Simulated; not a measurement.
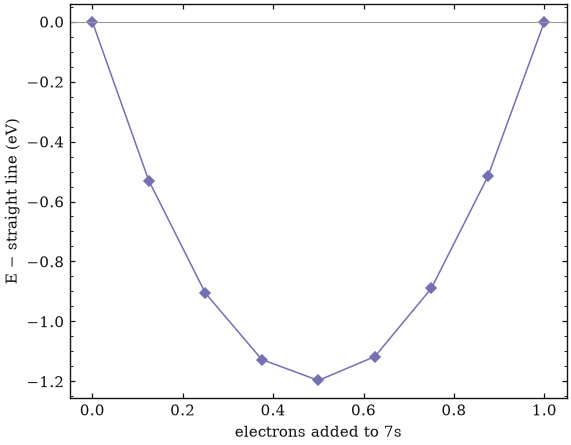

The calculation used the in-house radial solver at this level: scalar-relativistic Kohn-Sham, PBE, spin-polarised, spherical densities, point nucleus. The occupation of the 7s shell is varied from Og⁺ ([Rn] 5f14 6d10 7s1 7p6 (high spin)) to Og ([Rn] 5f14 6d10 7s2 7p6), with spherical fractional occupations. The plot shows the total energy less the straight line between the end points.

Question: What does the shape say about the method?

Answer: The curve is convex (below the straight line), with the largest deviation among the points computed, −1.20 eV, at 0.5. The end points differ by 33.3 eV, the energy to take the electron out. Convexity is the delocalisation error: fractional charges are too low in energy. The shell lies under occupied ones, so the straight line is a guide here rather than an exact condition.

Run times: 9 timed runs behind this took 0.54 to 0.57 s of wall time each (median 0.54 s), on one thread (processor not recorded).
